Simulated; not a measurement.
# Calculations on CH₅In

### Relaxation

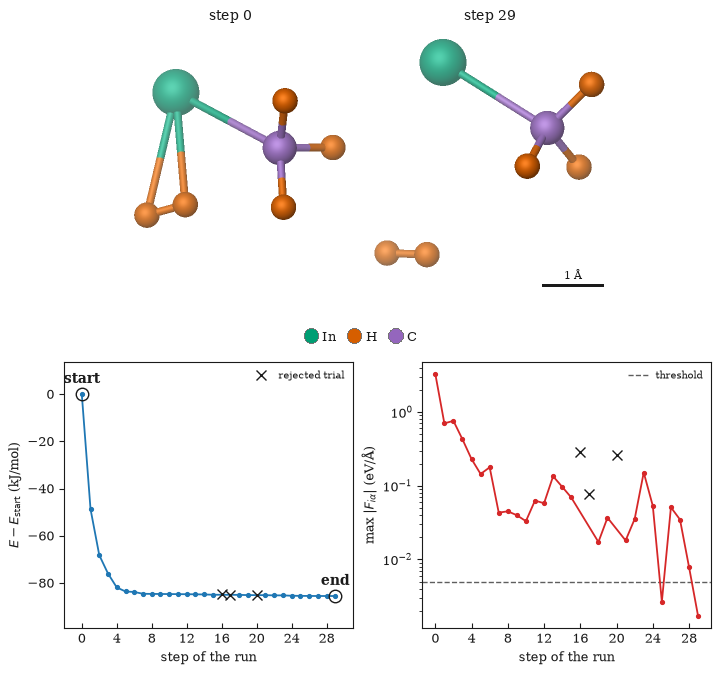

First and last geometry of a relaxation of CH$_{5}$In (started from a transition state, displaced along its imaginary mode), with the history of the run. The picture is a ball-and-stick view, seen at a tilt.

These are results of RKS PBE0-D4/def2-TZVP, not measurements.

The input:
```yaml
crystal:
  periodic: [false, false, false]
  atoms:
    - {symbol: In, position_ang: [-1.749222, -0.764836, -0.293421]}
    - {symbol: H, position_ang: [0.269368, -0.892178, -0.767514]}
    - {symbol: H, position_ang: [0.144710, -1.469835, -1.137193]}
    - {symbol: C, position_ang: [0.153978, 0.565814, 0.429365]}
    - {symbol: H, position_ang: [0.048912, 0.536526, 1.504920]}
    - {symbol: H, position_ang: [1.244814, 0.470658, 0.207884]}
    - {symbol: H, position_ang: [-0.112460, 1.553951, 0.056059]}
basis:
  gaussian: {orbitals: def2-TZVP}
hamiltonian: {xc: pbe0, dispersion: d4}
relax: {f_tol: 0.005, max_steps: 200}
```

Command:
```bash
dft run in.yaml --threads 2 --pin off --events-out ev --progress --plain --max-ram 4352MiB
```

**Read the history and describe the run.**

It converged. Over 26 accepted moves (29 points after the start) the energy falls by 85.5 kJ/mol. The largest force component goes from 3.3 to 0.0017 eV/Å. The line search rejected the trial steps at points 16, 17, 20 of the run, counted from 0. The forces were under the threshold at step 25 (counted from 0), but the run went on from there. The largest move after the best rigid fit is that of H2, 0.96 Å. Largest moves by element: H 0.96 Å, In 0.81 Å, C 0.37 Å. Near-neighbour distances that change, for instance: In1–H3 2.190 → 3.304 Å, In1–H2 2.077 → 3.177 Å, In1–C4 2.432 → 2.242 Å, H2–H3 0.697 → 0.748 Å. Bonds break, among them: In1–H2 (2.08 → 3.18 Å). Among the angles between lasting bonds that change: In1–C4–H6 131.2° → 111.7°, In1–C4–H7 101.7° → 111.7°, In1–C4–H5 101.8° → 110.4°. The run took 41 s on 2 threads of Arm Neoverse V2, with other jobs on the host.

### Relaxation

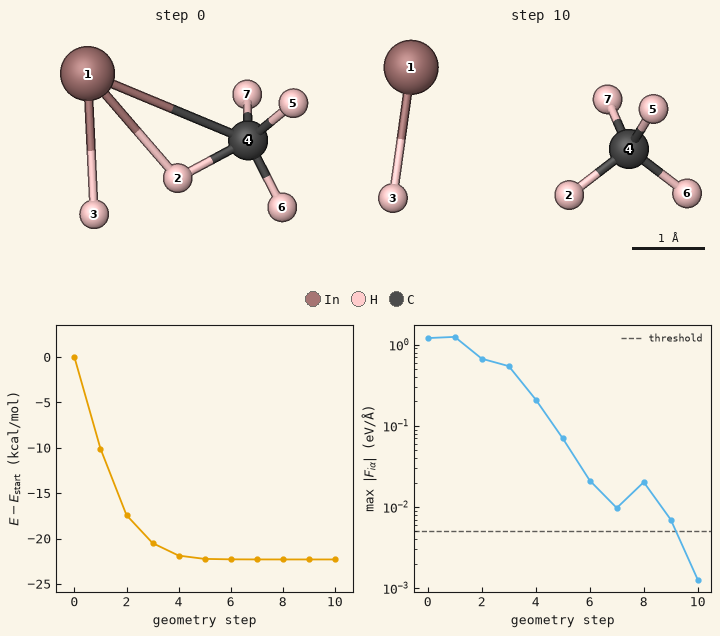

First and last geometry of a relaxation of CH₅In (started from a transition state, displaced along its imaginary mode), with the history of the run. A ball-and-stick model, seen at a tilt.

Level of theory: RKS PBE0-D4/def2-TZVP.

Input
```yaml
crystal:
  periodic: [false, false, false]
  atoms:
    - {symbol: In, position_ang: [-1.781949, -0.934703, -0.423716]}
    - {symbol: H, position_ang: [0.193880, -0.472658, -0.345253]}
    - {symbol: H, position_ang: [-0.014029, -1.484013, -1.165550]}
    - {symbol: C, position_ang: [0.295905, 0.497858, 0.321265]}
    - {symbol: H, position_ang: [0.058802, 0.420136, 1.403537]}
    - {symbol: H, position_ang: [1.370788, 0.511974, 0.228087]}
    - {symbol: H, position_ang: [-0.123297, 1.461506, -0.018270]}
basis:
  gaussian: {orbitals: def2-TZVP}
hamiltonian: {xc: pbe0, dispersion: d4}
relax: {f_tol: 0.005, max_steps: 200}
```

Run as
```bash
dft run in.yaml --threads 2 --pin off --events-out ev --progress --plain --max-ram 4352MiB
```

Q: Did the run converge, and what did it change?

A: It converged. The energy falls by 22.3 kcal/mol in 10 geometry steps. The largest force component goes from 1.2 to 0.0013 eV/Å. H3 moves most after the best rigid fit: 0.97 Å. By element the largest moves are H 0.97 Å, In 0.54 Å, C 0.33 Å. Some distances before and after: In1–H2 2.031 → 3.017 Å, In1–C4 2.631 → 3.497 Å, In1–H3 1.994 → 1.852 Å, H2–C4 1.182 → 1.092 Å. Bonds break, among them: In1–C4 (2.63 → 3.50 Å), In1–H2 (2.03 → 3.02 Å). Among the angles between lasting bonds that change: H2–C4–H6 92.8° → 108.6°, H2–C4–H7 120.7° → 110.2°, H2–C4–H5 118.3° → 110.3°.

```csv
step,"E − E(0), kcal/mol","largest force component, eV/Å"
0,0.00,1.2067
1,-10.08,1.2476
2,-17.42,0.6717
3,-20.50,0.5440
4,-21.88,0.2103
5,-22.24,0.0700
6,-22.29,0.0212
7,-22.30,0.0097
8,-22.30,0.0202
9,-22.30,0.0070
10,-22.30,0.0013
```

### Path

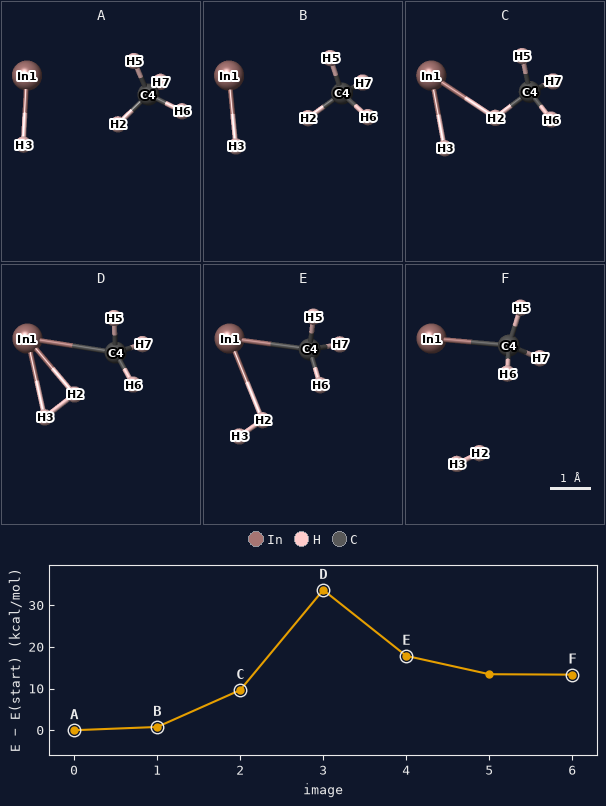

A nudged-elastic-band calculation for CH5In, made up of InH and CH4. Images are numbered from 0 (start) to 6 (end). Frames A to F are images 0, 1, 2, 3, 4, 6. The picture is a ball-and-stick view, seen at a tilt.

These are results of an electronic-structure code, RKS PBE0-D4/def2-SVP, not measurements.

The input:
```yaml
crystal:
  periodic: [false, false, false]
  atoms:
    - {symbol: In, position_ang: [-2.132562, -1.267333, -0.679942]}
    - {symbol: H, position_ang: [0.651529, -0.199433, -0.222455]}
    - {symbol: H, position_ang: [-0.684719, -2.089258, -1.491780]}
    - {symbol: C, position_ang: [0.558804, 0.668953, 0.433304]}
    - {symbol: H, position_ang: [0.118296, 0.376712, 1.387020]}
    - {symbol: H, position_ang: [1.552923, 1.079266, 0.609706]}
    - {symbol: H, position_ang: [-0.064171, 1.431193, -0.035753]}
basis:
  gaussian: {orbitals: def2-SVP}
hamiltonian: {xc: pbe0, dispersion: d4}
neb:
  images: 5
  climbing: true
  max_iterations: 40
  initial_path: idpp
  final_atoms:
    - {symbol: In, position_ang: [-1.776407, -0.637582, 0.411666]}
    - {symbol: H, position_ang: [0.654185, -1.225071, -1.548826]}
    - {symbol: H, position_ang: [0.298825, -1.790536, -1.885573]}
    - {symbol: C, position_ang: [-0.024512, 0.729040, 0.711938]}
    - {symbol: H, position_ang: [-0.230573, 1.441779, 1.518412]}
    - {symbol: H, position_ang: [0.880583, 0.174509, 0.983894]}
    - {symbol: H, position_ang: [0.197999, 1.307961, -0.191411]}
```

Command:
```bash
dft run in.yaml --threads 2 --pin off --events-out ev --progress --plain --max-ram 4352MiB
```

Question: Read off the barrier and say what moves.

Answer: Forward barrier 33.7 kcal/mol, backward barrier 20.3 kcal/mol, with image 3 at the top; the reaction energy is +13.3 kcal/mol. Breaking: H2–C4 (1.09 → 1.54 at the top → 3.06 Å), In1–H3 (1.85 → 2.12 at the top → 3.30 Å). Forming: H2–H3 (2.64 → 1.01 at the top → 0.75 Å), In1–C4 (3.50 → 2.55 at the top → 2.24 Å). The band converged in 13 iterations. The largest component of the band force went from 2.9 to 0.033 eV/Å. The climbing image converged on the top of the path. The largest force component is 0.27 eV/Å at the start and 0.42 eV/Å at the end; unless such forces sit on atoms held in place, that end is no minimum, and the barrier measured from it can be far off.

Limits of the set-up: the start holds two separate molecules, 2.6 Å apart at their closest, whose relative position is a soft coordinate.

Cost: 90 s on 2 threads of Arm Neoverse V2, with other jobs on the host.
